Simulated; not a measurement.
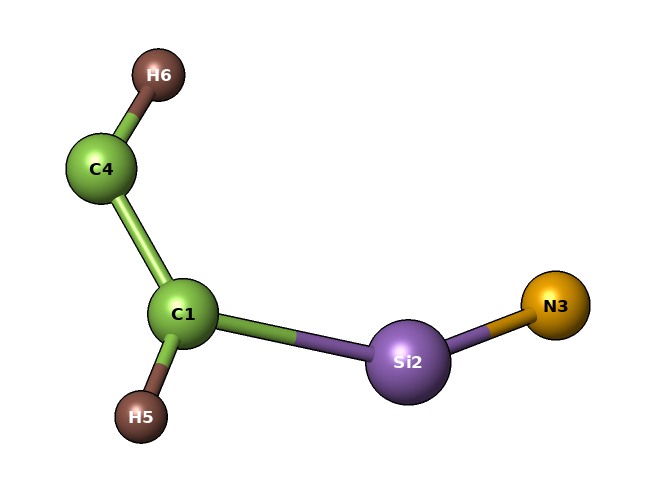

State: charge −1, singlet. The geometry was computed by an optimisation with PBE-D4/def2-SVPD. No frequency run is at hand to confirm it as a minimum.

Give these bond angles: Si2–C1–C4, Si2–C1–H5, C4–C1–H5, C1–Si2–N3, C1–C4–H6.

```tsv
angle	degrees
Si2–C1–C4	119.6
Si2–C1–H5	113.1
C4–C1–H5	127.3
C1–Si2–N3	149.0
C1–C4–H6	120.0
```

Cost: the run behind this (6 atoms in its input) took 34 s of wall time on 2 threads of AMD EPYC 7R43. The host was shared with other jobs. The program was a development build.
